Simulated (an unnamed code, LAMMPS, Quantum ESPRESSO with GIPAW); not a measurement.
# Al8Ba3O15: from melt to NMR spectrum, part 3 of 3

LAMMPS, the unnamed code and Quantum ESPRESSO with GIPAW; PBE.

So far. Step 3 (Electric field gradients): The largest coupling is 125.9 MHz, on Ba10 (Ba[7]).

## (5) GIPAW: job nmr

Level of this step: DFT, PBE, plane-wave PAW (pslibrary 1.0.0 recipes), scalar-relativistic, GIPAW shieldings (Quantum ESPRESSO with GIPAW).

A weak, long-wave magnetic field induces currents, and the field that they make at each nucleus is its shielding.

Contents of nmr.in:

```
&inputgipaw
  job = 'nmr'
  prefix = 'x'
  tmp_dir = './tmp/'
  restart_mode = 'from_scratch'
  verbosity = 'low'
  q_gipaw = 0.01
  spline_ps = .true.
  conv_threshold = 1.0d-12
  use_nmr_macroscopic_shape = .false.
  pawproj(1) = .true.
  pawproj(2) = .true.
  pawproj(3) = .true.
/
```

Run with:

```
> mpirun -np 4 gipaw.x -in nmr.in > nmr.out
```

Output:

```text
[banner, memory and clock lines left out]
[a note of our patched build left out]

     Parallelizing q-star over 1 images

     IMPORTANT: XC functional enforced from input :
     Exchange-correlation= PBE
                           (   1   4   3   4   0   0   0)
     Any further DFT definition will be discarded
     Please, verify this is what you really want

     In Ba.pbe-spn-kjpaw_psl.1.0.0-gipaw.UPF the largest augmentation function (projectors 4 and 5, L = 2) is 15.9 times
     as large as its charge; the limit is 4.5
     Functions over the limit replaced by smooth ones with the moment of the charge, as in the saved run: 4

     Check: negative core charge=   -0.000002
[...]
projs nearly linearly dependent: l=0  n1,n2= 1, 2  s=  0.99046270
[...]
alpha_pv=     50.9123 eV

     spline_ps is .false., expect some extrapolation errors

     q-space interpolation up to    60.00 Rydberg

     GIPAW job: nmr
     NMR macroscopic correction: no
[...]
Computing the magnetic susceptibility     isolve=0    ethr=  0.1000E-11
     Starting from scratch
     k-point #    1 of     4      pool #  1
[...]
End of magnetic susceptibility calculation

     f-sum rule (1st term):
          -145.2373         -0.0009         -0.0129
            -0.0018       -145.2509         -0.0027
            -0.0132         -0.0026       -145.2293

     f-sum rule (2nd term):
            -1.5875         -0.0019          0.0111
            -0.0015         -1.5820          0.0020
             0.0114          0.0020         -1.5949

     f-sum rule (should be  -146.8620):
          -146.8248         -0.0028         -0.0017
            -0.0033       -146.8329         -0.0007
            -0.0017         -0.0007       -146.8243

[... susceptibilities left out ...]
     Contributions to the NMR chemical shifts: -------------------------------

     Macroscopic shape contribution in ppm:                    0.00
             0.0000          0.0000          0.0000
             0.0000          0.0000          0.0000
             0.0000          0.0000          0.0000

     Core contribution in ppm:

     Atom  1  Al  pos: (  0.607898  1.026481  0.747057)  core sigma:         766.76
     Atom  2  Al  pos: (  0.327928  0.518317  0.079574)  core sigma:         766.76
     Atom  3  Al  pos: (  0.001448  0.644714  0.309387)  core sigma:         766.76
     Atom  4  Al  pos: (  0.290373  0.983418  0.494872)  core sigma:         766.76
     Atom  5  Al  pos: (  0.994348  0.171698  0.540961)  core sigma:         766.76
     Atom  6  Al  pos: (  0.333545  0.246247  0.800282)  core sigma:         766.76
     Atom  7  Al  pos: (  0.616579  0.847745  0.134136)  core sigma:         766.76
     Atom  8  Al  pos: (  0.379062  0.608640  0.553584)  core sigma:         766.76
     Atom  9  Ba  pos: (  0.826466  0.552445  0.812641)  core sigma:        6129.78
     Atom 10  Ba  pos: (  0.581402  0.208581  0.309744)  core sigma:        6129.78
     Atom 11  Ba  pos: (  0.096796  1.050585  1.102166)  core sigma:        6129.78
     Atom 12  O   pos: (  0.484477  0.416082  0.686213)  core sigma:         271.07
     Atom 13  O   pos: (  0.423975  0.970289  0.262712)  core sigma:         271.07
     Atom 14  O   pos: (  0.515987  0.816244  0.620784)  core sigma:         271.07
     Atom 15  O   pos: (  0.390757 -0.000592  0.730567)  core sigma:         271.07
     Atom 16  O   pos: (  0.778414  0.048306  0.605895)  core sigma:         271.07
[...]
Atom 26  O   pos: (  0.102768  0.641836  0.063219)  core sigma:         271.07

     Bare contribution in ppm:

     Atom  1  Al  pos: (  0.607898  1.026481  0.747057)  bare sigma:         -18.20
[...]
Atom  2  Al  pos: (  0.327928  0.518317  0.079574)  bare sigma:         -18.98
[...]
Atom  3  Al  pos: (  0.001448  0.644714  0.309387)  bare sigma:         -17.88
[...]
Atom  2  Al  pos: (  0.327928  0.518317  0.079574)  Total sigma:         472.21
[...]
Al      2    anisotropy:    -38.57    eta:    0.5939
[...]
Atom  3  Al  pos: (  0.001448  0.644714  0.309387)  Total sigma:         490.67
[...]
Al      3    anisotropy:     41.10    eta:    0.5667
[...]
Atom  4  Al  pos: (  0.290373  0.983418  0.494872)  Total sigma:         502.84
[...]
Al      4    anisotropy:     43.17    eta:    0.8310
[...]
Atom  5  Al  pos: (  0.994348  0.171698  0.540961)  Total sigma:         479.60
[...]
Al      5    anisotropy:     21.56    eta:    0.7488
[...]
Atom  6  Al  pos: (  0.333545  0.246247  0.800282)  Total sigma:         471.14
[...]
Al      6    anisotropy:    -16.59    eta:    0.7729
[...]
Atom  7  Al  pos: (  0.616579  0.847745  0.134136)  Total sigma:         481.32
[...]
Al      7    anisotropy:    -33.15    eta:    0.3518
[...]
Atom  8  Al  pos: (  0.379062  0.608640  0.553584)  Total sigma:         480.68
[...]
Al      8    anisotropy:    -32.28    eta:    0.6951
[...]
Atom  9  Ba  pos: (  0.826466  0.552445  0.812641)  Total sigma:        5130.47
[...]
Ba      9    anisotropy:    294.56    eta:    0.3834
[...]
Atom 10  Ba  pos: (  0.581402  0.208581  0.309744)  Total sigma:        4860.31
[...]
Ba     10    anisotropy:   -415.43    eta:    0.3366
[...]
Atom 11  Ba  pos: (  0.096796  1.050585  1.102166)  Total sigma:        5083.90
[...]
Ba     11    anisotropy:   -193.54    eta:    0.6100
[...]
Atom 12  O   pos: (  0.484477  0.416082  0.686213)  Total sigma:         140.17
[...]
O      12    anisotropy:     67.49    eta:    0.7331
[...]
Atom 13  O   pos: (  0.423975  0.970289  0.262712)  Total sigma:          93.42
[...]
O      13    anisotropy:    -65.18    eta:    0.9452
[...]
Atom 14  O   pos: (  0.515987  0.816244  0.620784)  Total sigma:         163.77
[...]
O      14    anisotropy:     34.09    eta:    0.8182
[...]
Atom 15  O   pos: (  0.390757 -0.000592  0.730567)  Total sigma:         173.70
[...]
O      15    anisotropy:    -41.26    eta:    0.7945
[...]
Atom 16  O   pos: (  0.778414  0.048306  0.605895)  Total sigma:         158.03
[...]
O      16    anisotropy:     59.46    eta:    0.8699
[...]
Atom 17  O   pos: (  0.915403  0.384926  0.404765)  Total sigma:         141.69
[...]
O      17    anisotropy:     83.28    eta:    0.8810
[...]
Atom 18  O   pos: (  0.704992  0.991845  0.984028)  Total sigma:         165.99
[...]
O      18    anisotropy:    -53.32    eta:    0.9964
[...]
Atom 19  O   pos: (  0.160275  0.044210  0.414343)  Total sigma:         116.56
[...]
O      19    anisotropy:    107.06    eta:    0.2820
[...]
Atom 20  O   pos: (  0.149620  0.753089  0.521745)  Total sigma:         172.87
[...]
O      20    anisotropy:     21.70    eta:    0.8586
[...]
Atom 21  O   pos: (  0.352476  0.264025  1.054266)  Total sigma:         137.32
[...]
O      21    anisotropy:    -77.93    eta:    0.1843
[...]
Atom 22  O   pos: (  0.354614  0.493390  0.331529)  Total sigma:         105.58
[...]
O      22    anisotropy:     93.32    eta:    0.9308
[...]
Atom 23  O   pos: (  0.540933  0.637473  0.007571)  Total sigma:         129.54
[...]
O      23    anisotropy:     82.22    eta:    0.6854
[...]
Atom 24  O   pos: (  0.089312  0.297873  0.750910)  Total sigma:         139.44
[...]
O      24    anisotropy:     70.75    eta:    0.5864
[...]
Atom 25  O   pos: (  0.828013  0.799462  0.269795)  Total sigma:         152.80
[...]
O      25    anisotropy:     42.58    eta:    0.2184
[...]
Atom 26  O   pos: (  0.102768  0.641836  0.063219)  Total sigma:         133.62
[...]
O      26    anisotropy:    -66.02    eta:    0.4497
[...]
```

This build of gipaw.x prints that it isn't audited and that its numbers are no references by themselves.

The f-sum rule, a check on cutoff and mesh, is missed by at most 0.038 electrons on its diagonal, or 0.001 an atom.

## (6) Sites, surroundings and shifts

To read the numbers as a spectroscopist would, each atom is sorted by its first and second neighbours.

Reference lines, from the same functional and files: 27Al: δ = (560.1 − σ) / 0.902, zero at aqueous Al3+, fitted to 7 measured sites in Al2O3, Al2PO4(OH)3, Al2SiO5, AlOOH, AlPO4 and Na2Al2B2O7, with a scatter of 4.0 ppm (standard error over the points kept). Those crystals were relaxed in atoms and cell by the unnamed code on the PAW set used for this model (soft_1). The σ that goes into the line is σ_iso plus the shape term of a spherical sample, 8.3 ppm here. Of the shifts, some of 27Al (fitted from 12.6 to 70.3 ppm) lie beyond the fitted range, where the error can exceed the scatter.

The shieldings hold no macroscopic shape term. Neighbours count within bond cut-offs, each next neighbour once, also across a shared edge; Qn counts bridges to any network cation, and angles are those at anions between two network cations; modifiers count anions within a fixed reach (Li 2.6, Na and Ca 3.0, Sr 3.2, Ba 3.4, K 3.45 Å to O), and bonds to H stay out of an anion's mean; (×n) marks like atoms. Qn is a tetrahedron with n bridging anions; a number in brackets is a coordination number. C_Q is for 27Al, 17O and 137Ba.

```tsv
atom	surroundings	further	mean bond (Å)	bridge angle (°)	σ_iso (ppm)	span (ppm)	δ_iso (ppm)	C_Q (MHz)	η_Q
Al1	Al[4]	next 5 Al (an anion bridges three) (a shared edge)	1.790	143	487.0	72.2	71.8	10.01	0.28
Al2	Al[4]	next 4 Al	1.764	121	472.2	46.2	88.1	-5.77	0.60
Al3	Al[4]	next 5 Al (an anion bridges three)	1.829	130	490.7	48.9	67.7	-8.52	0.84
Al4	Al[5]	next 6 Al (an anion bridges three) (a shared edge)	1.910	139	502.8	55.1	54.2	-5.02	0.59
Al5	Al[4]	next 4 Al	1.778	136	479.6	26.9	79.9	4.09	0.82
Al6	Al[4]	next 5 Al (an anion bridges three)	1.763	116	471.1	20.9	89.3	3.25	0.84
Al7	Al[4]	next 4 Al	1.789	134	481.3	37.0	78.0	6.04	0.21
Al8	Al[4]	next 5 Al (an anion bridges three) (a shared edge)	1.783	133	480.7	39.8	78.7	17.26	0.16
Ba9	Ba[8]	-	2.951	-	5130	332	-	-109.3	0.94
Ba10	Ba[7]	-	2.782	-	4860	462	-	125.9	0.42
Ba11	Ba[7]	-	2.853	-	5084	233	-	-64.4	0.98
O12	bridging Al-O-Al	near 2 Ba	1.754	119	140.2	84.0	-	2.30	0.52
O13	bridging Al-O-Al	near 2 Ba	1.821	144	93.4	85.7	-	-3.19	0.32
O14	O on 3 (AlAlAl)	near 1 Ba	1.894	-	163.8	43.4	-	3.37	0.81
O15	O on 3 (AlAlAl)	near 1 Ba	1.856	-	173.7	52.2	-	1.84	0.90
O16	bridging Al-O-Al	near 1 Ba	1.755	154	158.0	76.7	-	-3.16	0.17
O17	bridging Al-O-Al	near 2 Ba	1.806	142	141.7	107.7	-	-3.19	0.32
O18	bridging Al-O-Al	near 2 Ba	1.806	132	166.0	71.0	-	-2.46	0.43
O19	bridging Al-O-Al	near 2 Ba	1.787	133	116.6	117.1	-	-2.64	0.28
O20	O on 3 (AlAlAl)	near 1 Ba	1.889	-	172.9	27.9	-	2.23	0.56
O21	bridging Al-O-Al	near 2 Ba	1.772	112	137.3	82.7	-	1.75	0.89
O22	bridging Al-O-Al	near 1 Ba	1.738	147	105.6	122.3	-	-2.03	0.41
O23	bridging Al-O-Al	near 1 Ba	1.756	119	129.5	101.0	-	1.88	0.69
O24	bridging Al-O-Al	near 1 Ba	1.754	116	139.4	84.6	-	1.00	0.82
O25	bridging Al-O-Al	near 1 Ba	1.762	142	152.8	45.7	-	-3.14	0.71
O26	bridging Al-O-Al	near 2 Ba	1.798	106	133.6	75.9	-	-1.66	0.41
```

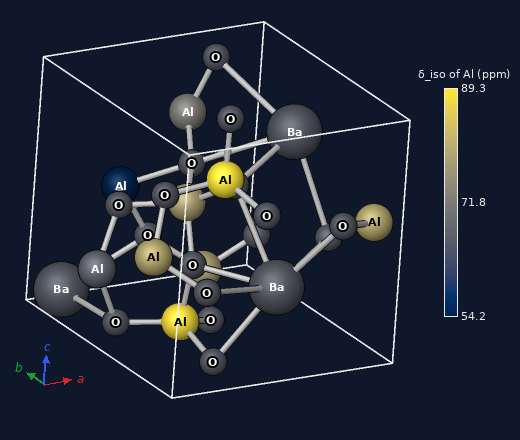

The Al atoms coloured by δ_iso. Some periodic images of atoms are drawn too.

Gathered by surroundings (P_Q = |C_Q| (1 + η²/3)^½):

```tsv
nucleus	surroundings	atoms	scale	mean (ppm)	range (ppm)	mean P_Q (MHz)
27Al	Al[4]	7	δ_iso	79.1	67.7 to 89.3	8.18
27Al	Al[5]	1	δ_iso	54.2	-	5.30
17O	bridging Al-O-Al	12	σ_iso	134.5	93.4 to 166.0	2.46
17O	O on 3 (AlAlAl)	3	σ_iso	170.1	163.8 to 173.7	2.72
137Ba	Ba[7]	2	σ_iso	4972	4860 to 5084	101.75
137Ba	Ba[8]	1	σ_iso	5130	-	124.34
```

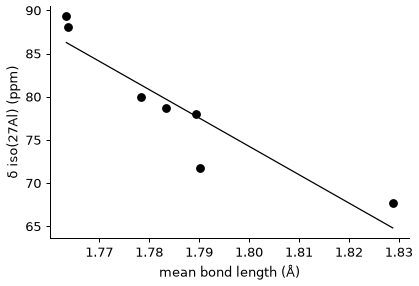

δ_iso of the Al[4] sites against their mean bond length, with a straight-line fit.

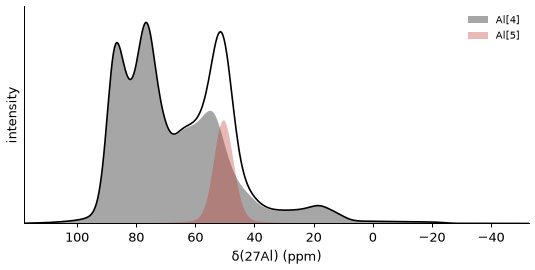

Simulated spectrum: 27Al fast MAS, 18.8 T (208.7 MHz), central transition to second order, lines broadened by 6 ppm; rigid lattice, with dipolar and J couplings and satellite transitions left out. Well-separated maxima, weaker and overlapping ones left out (ppm: height): 86.5: 0.90, 76.7: 1.00, 51.5: 0.95.

## (7) Results

```yaml
non_bridging_anions_per_network_cation: 0.00
27al_al_with_4_neighbours: 7 atoms, mean δ_iso 79.1 ppm, mean P_Q 8.18 MHz
27al_al_with_5_neighbours: 1 atom, mean δ_iso 54.2 ppm, mean P_Q 5.30 MHz
17o_bridging_al_o_al: 12 atoms, mean σ_iso 134.5 ppm, mean P_Q 2.46 MHz
17o_o_on_3_alalal: 3 atoms, mean σ_iso 170.1 ppm, mean P_Q 2.72 MHz
137ba_ba_with_7_neighbours: 2 atoms, mean σ_iso 4972 ppm, mean P_Q 101.75 MHz
137ba_ba_with_8_neighbours: 1 atom, mean σ_iso 5130 ppm, mean P_Q 124.34 MHz
```

In words: The 26 atoms fall into 6 classes of surroundings; 27Al covers δ_iso 54.2 to 89.3 ppm over Al[4] and Al[5]. Higher coordination shields Al: the mean shift drops by 25 ppm for each further neighbour, judged on single atoms in some classes. Over the 7 sites of class Al[4], δ_iso falls with the mean bond length, by 3.3 ppm for each 0.01 Å (correlation -0.92; few points, so a rough guide). The cell grew by 9.3 % in volume. Not shown: 1 further run without a result: gipaw.x (files without GIPAW data) reached its time limit. A cell this small, quenched at 20 K/ps, samples local units but gives no reliable shares of them. Strain and the lack of motion tend to raise the couplings of tetrahedral and modifier sites above measured ones. In tests on four oxide crystals this set-up gave field gradients 4 to 9 % above those of a second PAW code at oxygen, and 6 % below at Al in corundum. Spin-orbit coupling is missing, which matters for the heavy atoms and their light neighbours. Semilocal functionals place the empty d states of Ba too low, which deshields neighbouring O and F too much. The k mesh (2×2×2, shifted) is coarse and was not converged for this cell.

[Banner, clock, file and message-heading lines were taken out of the pw.x and gipaw.x logs.]

[Logs are printed without paths, hosts, clocks, repeated set-up lines and the standing remarks that a program may print on its own settings, such as how far it seeks lower states.]

[Hosts, paths, dates, database ids (printed as entryN), source tags and the programs' standing remarks are cut or masked in the printed files.]

[Where a shifted k mesh is named, it is that of the shielding runs; field gradients and relaxations by the unnamed code can have run on the unshifted mesh.]

[This study's Quantum ESPRESSO runs used a patched development version (8.0dev).]
